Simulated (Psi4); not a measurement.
Si$_{2}$NH$_{6}$: single-point calculation

- system: Si$_{2}$NH$_{6}$, multiplicity 2, SMILES N[SiH][SiH3]
- method: BP86/def2-SVP, UKS (Psi4 1.11)

The geometry comes from this level: PBE0-D4/def2-TZVP.

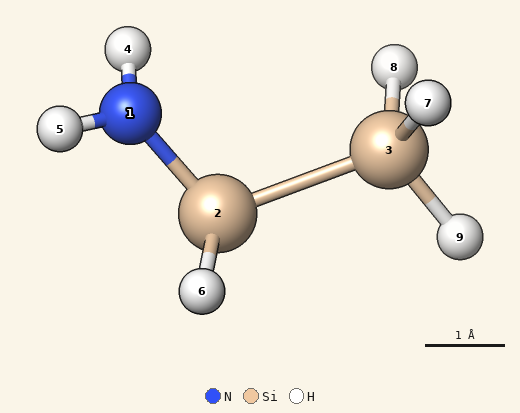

*The input geometry (ball-and-stick view, seen at a tilt; atoms are numbered from 1 in the order of the input).*

The input (input.dat):
```
memory 1.6 GB

molecule mol {
  0 2
  N
  Si 1 1.725412
  Si 2 2.338071 1 110.75262
  H 1 1.007264 2 120.97602 3 55.17775
  H 1 1.007431 4 111.43586 2 -150.68691
  H 2 1.494285 1 105.6929 4 177.5601
  H 3 1.491317 2 114.82089 6 -55.22771
  H 3 1.489863 7 107.79356 2 120.97043
  H 3 1.488088 8 108.2875 7 -117.41671
  symmetry c1
}

set basis def2-SVP
set reference uks

E, wfn = energy('bp86', return_wfn=True)
```

Hardware: 1 thread of Intel Xeon @ 2.50GHz (Skylake/Cascade Lake), 189 GiB of memory available, shared host.

Run as:
```bash
psi4 -n 1 input.dat output.dat
```

The program's output:
```
Psi4 1.11 release

   => Loading Basis Set <=

    Name: DEF2-SVP
    Role: ORBITAL
    Keyword: BASIS

         ---------------------------------------------------------
                                   SCF
                              UKS Reference
                        1 Threads,   1525 MiB Core
         ---------------------------------------------------------

  ==> Geometry <==

    Molecular point group: c1
    Full point group: C1

    Geometry (in Angstrom), charge = 0, multiplicity = 2:

       Center              X                  Y                   Z               Mass
    ------------   -----------------  -----------------  -----------------  -----------------
         N           -0.009818987129     0.896871515154    -1.699178483688    14.003074004430
         SI          -0.009818987129     0.896871515154     0.026233516312    27.976926534650
         SI          -0.009818987129    -1.289503118579     0.854691096403    27.976926534650
         H           -0.718780869024     0.403721754531    -2.217596393595     1.007825032230
         H            0.332637068639     1.694330350682    -2.210745170707     1.007825032230
         H            1.205056686552     1.667330197862     0.430409439597     1.007825032230
         H            1.195730380429    -2.092985799434     0.501006634721     1.007825032230
         H           -1.203848198973    -1.998282466049     0.314674581257     1.007825032230
         H           -0.129222230531    -1.236223158370     2.337023720024     1.007825032230

  Running in c1 symmetry.

  Rotational constants: A =      0.55017  B =      0.11088  C =      0.09730 [cm^-1]
  Rotational constants: A =  16493.80735  B =   3324.15328  C =   2917.10937 [MHz]
  Nuclear repulsion =  142.943182637194582

  Charge       = 0
  Multiplicity = 2
  Electrons    = 41
  Nalpha       = 21
  Nbeta        = 20

  ==> Algorithm <==

  SCF Algorithm Type is DF.
  DIIS enabled.
  MOM disabled.
  Fractional occupation disabled.
  Guess Type is SAD.
  Energy threshold   = 1.00e-06
  Density threshold  = 1.00e-06
  Integral threshold = 1.00e-12

  ==> Primary Basis <==

  Basis Set: DEF2-SVP
    Blend: DEF2-SVP
    Number of shells: 40
    Number of basis functions: 80
    Number of Cartesian functions: 83
    Spherical Harmonics?: true
    Max angular momentum: 2

  ==> DFT Potential <==

   => LibXC <=

    Version 7.1.2

   => Composite Functional: BP86 <=

    BP86 GGA Exchange-Correlation Functional

    Deriv               =              1
    GGA                 =           TRUE
    Meta                =          FALSE

    Exchange Hybrid     =          FALSE
    MP2 Hybrid          =          FALSE

   => Exchange Functionals <=

    1.0000     XC_GGA_X_B88

   => Correlation Functionals <=

    1.0000     XC_GGA_C_P86

   => LibXC Density Thresholds  <==

    XC_GGA_C_P86:  1.00E-15
    XC_GGA_X_B88:  1.00E-15

   => Molecular Quadrature <=

    Radial Scheme          =       TREUTLER
    Pruning Scheme         =           NONE
    Nuclear Scheme         =       TREUTLER

    Blocking Scheme        =         OCTREE
    BS radius alpha        =              1
    Pruning alpha          =              1
    Radial Points          =             75
    Spherical Points       =            302
    Total Points           =         194505
    Total Blocks           =           1509
    Max Points             =            256
    Max Functions          =             79
    Weights Tolerance      =       1.00E-15

   => Loading Basis Set <=

    Name: (DEF2-SVP AUX)
    Role: JKFIT
    Keyword: DF_BASIS_SCF

  ==> Integral Setup <==

  DFHelper Memory: AOs need 0.023 GiB; user supplied 0.782 GiB.
  SCF_SUBTYPE=INCORE selected. In-core MEM_DF algorithm will be used.
  Using in-core AOs.

  ==> MemDFJK: Density-Fitted J/K Matrices <==

    J tasked:                   Yes
    K tasked:                    No
    wK tasked:                   No
    Memory [MiB]:               800
    Algorithm:                 Core
    Schwarz Cutoff:           1E-12
    Mask sparsity (%):       3.2500
    Fitting Condition:        1E-10

   => Auxiliary Basis Set <=

  Basis Set: (DEF2-SVP AUX)
    Blend: DEF2-UNIVERSAL-JKFIT
    Number of shells: 137
    Number of basis functions: 441
    Number of Cartesian functions: 523
    Spherical Harmonics?: true
    Max angular momentum: 4

  Cached 100.0% of DFT collocation blocks in 0.336 [GiB].

  Minimum eigenvalue in the overlap matrix is 6.2125809216E-03.
  Reciprocal condition number of the overlap matrix is 1.3149672070E-03.
    Using symmetric orthogonalization.

  ==> Pre-Iterations <==

  SCF Guess: Superposition of Atomic Densities via on-the-fly atomic UHF (no occupation information).

   -------------------------
    Irrep   Nso     Nmo
   -------------------------
     A         80      80
   -------------------------
    Total      80      80
   -------------------------

  ==> Iterations <==

                           Total Energy        Delta E     RMS |[F,P]|

   @DF-UKS iter SAD:  -636.69815797490412   -6.36698e+02   0.00000e+00
   @DF-UKS iter   1:  -636.79924834525173   -1.01090e-01   1.05159e-02 ADIIS/DIIS
   @DF-UKS iter   2:  -635.29844805579728    1.50080e+00   2.02083e-02 ADIIS/DIIS
   @DF-UKS iter   3:  -637.09639252753288   -1.79794e+00   2.79479e-03 ADIIS/DIIS
   @DF-UKS iter   4:  -637.13412602629137   -3.77335e-02   1.27418e-03 ADIIS/DIIS
   @DF-UKS iter   5:  -637.14201447747337   -7.88845e-03   2.84115e-04 ADIIS/DIIS
   @DF-UKS iter   6:  -637.14245986043443   -4.45383e-04   6.01356e-05 DIIS
   @DF-UKS iter   7:  -637.14247521773348   -1.53573e-05   2.44725e-05 DIIS
   @DF-UKS iter   8:  -637.14247879162258   -3.57389e-06   6.22696e-06 DIIS
   @DF-UKS iter   9:  -637.14247899636985   -2.04747e-07   2.21898e-06 DIIS
   @DF-UKS iter  10:  -637.14247902047339   -2.41035e-08   6.67713e-07 DIIS
  Energy and wave function converged.

  ==> Post-Iterations <==

   Electrons on quadrature grid:
      Nalpha   =   21.0000054364 ; deviation = 5.436e-06
      Nbeta    =   20.0000010525 ; deviation = 1.053e-06
      Ntotal   =   41.0000064889 ; deviation = 6.489e-06

   @Spin Contamination Metric:   1.968166476E-03
   @S^2 Expected:                7.500000000E-01
   @S^2 Observed:                7.519681665E-01
   @S   Expected:                5.000000000E-01
   @S   Observed:                5.000000000E-01

    Orbital Energies [Eh]
    ---------------------

    Alpha Occupied:

       1A    -65.447607     2A    -65.437058     3A    -14.014616
       4A     -5.061819     5A     -5.054246     6A     -3.477863
       7A     -3.476178     8A     -3.474893     9A     -3.468540
      10A     -3.468209    11A     -3.468020    12A     -0.780662
      13A     -0.505604    14A     -0.462497    15A     -0.450353
      16A     -0.348514    17A     -0.311182    18A     -0.307256
      19A     -0.272423    20A     -0.265925    21A     -0.148355

    Alpha Virtual:

      22A     -0.024219    23A      0.008638    24A      0.025565
      25A      0.042356    26A      0.053642    27A      0.068571
      28A      0.089795    29A      0.103327    30A      0.176762
      31A      0.231899    32A      0.278089    33A      0.284982
      34A      0.291446    35A      0.327041    36A      0.332486
      37A      0.369475    38A      0.402803    39A      0.424038
      40A      0.470345    41A      0.475390    42A      0.505593
      43A      0.516928    44A      0.525762    45A      0.543884
      46A      0.572369    47A      0.600453    48A      0.660584
      49A      0.670630    50A      0.710181    51A      0.755452
      52A      0.841353    53A      0.853365    54A      0.867926
      55A      0.903175    56A      0.925784    57A      0.964307
      58A      1.221898    59A      1.313755    60A      1.422479
      61A      1.438783    62A      1.483093    63A      1.535398
      64A      1.555750    65A      1.595762    66A      1.653086
      67A      1.658992    68A      1.685785    69A      1.811249
      70A      1.912961    71A      2.006329    72A      2.043670
      73A      2.062671    74A      2.111871    75A      2.120767
      76A      2.473673    77A      2.499893    78A      2.661045
      79A      2.997821    80A      3.196228

    Beta Occupied:

       1A    -65.445682     2A    -65.436734     3A    -14.010964
       4A     -5.059495     5A     -5.053841     6A     -3.474608
       7A     -3.473559     8A     -3.472056     9A     -3.467902
      10A     -3.467838    11A     -3.467556    12A     -0.773647
      13A     -0.499385    14A     -0.459345    15A     -0.446437
      16A     -0.341328    17A     -0.307474    18A     -0.306545
      19A     -0.264170    20A     -0.248318

    Beta Virtual:

      21A     -0.103473    22A     -0.016682    23A      0.019324
      24A      0.033749    25A      0.047752    26A      0.057229
      27A      0.076119    28A      0.097229    29A      0.107811
      30A      0.189357    31A      0.239834    32A      0.281096
      33A      0.289588    34A      0.295951    35A      0.339757
      36A      0.346437    37A      0.384599    38A      0.418271
      39A      0.435919    40A      0.479701    41A      0.482932
      42A      0.515563    43A      0.520339    44A      0.537086
      45A      0.546419    46A      0.585663    47A      0.618497
      48A      0.664894    49A      0.689683    50A      0.719861
      51A      0.766700    52A      0.844287    53A      0.857159
      54A      0.874988    55A      0.910612    56A      0.930381
      57A      0.972061    58A      1.225507    59A      1.315068
      60A      1.424507    61A      1.441766    62A      1.489336
      63A      1.540164    64A      1.560398    65A      1.597668
      66A      1.654828    67A      1.661029    68A      1.687235
      69A      1.812639    70A      1.914782    71A      2.012492
      72A      2.048823    73A      2.069714    74A      2.115725
      75A      2.121487    76A      2.485622    77A      2.511731
      78A      2.666496    79A      3.002494    80A      3.198430

    Final Occupation by Irrep:
              A
    DOCC [    20 ]
    SOCC [     1 ]
    NA   [    21 ]
    NB   [    20 ]

  @DF-UKS Final Energy:  -637.14247902047339

   => Energetics <=

    Nuclear Repulsion Energy =            142.9431826371945817
    One-Electron Energy =               -1164.6982389971615248
    Two-Electron Energy =                 435.6078876236036876
    DFT Exchange-Correlation Energy =     -50.9953102841101256
    Empirical Dispersion Energy =           0.0000000000000000
    VV10 Nonlocal Energy =                  0.0000000000000000
    Total Energy =                       -637.1424790204733881

  UHF NO Occupations:
  HONO-2 :   19  A 1.9998889
  HONO-1 :   20  A 1.9992818
  HONO-0 :   21  A 1.0000000
  LUNO+0 :   22  A 0.0007182
  LUNO+1 :   23  A 0.0001111
  LUNO+2 :   24  A 0.0000670
  LUNO+3 :   25  A 0.0000288

Computation Completed

Properties will be evaluated at   0.000000,   0.000000,   0.000000 [a0]

Properties computed using the SCF density matrix

 Multipole Moments:

 ------------------------------------------------------------------------------------
     Multipole            Electronic (a.u.)      Nuclear  (a.u.)        Total (a.u.)
 ------------------------------------------------------------------------------------

 L = 1.  Multiply by 2.5417464519 to convert [e a0] to [Debye]
 Dipole X            :         -0.7715019            0.6385541           -0.1329477
 Dipole Y            :          1.7723421           -1.4755945            0.2967476
 Dipole Z            :          0.0129764           -0.7682341           -0.7552577
 Magnitude           :                                                    0.8222825

 ------------------------------------------------------------------------------------

	total time  =         20 seconds =       0.33 minutes

    Psi4 run time: 0:00:20.98
```

Results in brief:

```json
{"quantity": "outcome", "value": "converged"}
{"quantity": "total energy", "value": "−637.142479 hartree"}
{"quantity": "basis functions", "value": "80"}
{"quantity": "⟨S²⟩", "value": "0.752"}
{"quantity": "dipole moment", "value": "2.09 D"}
{"quantity": "wall time", "value": "26 s"}
{"quantity": "peak memory", "value": "0.57 GiB"}
```
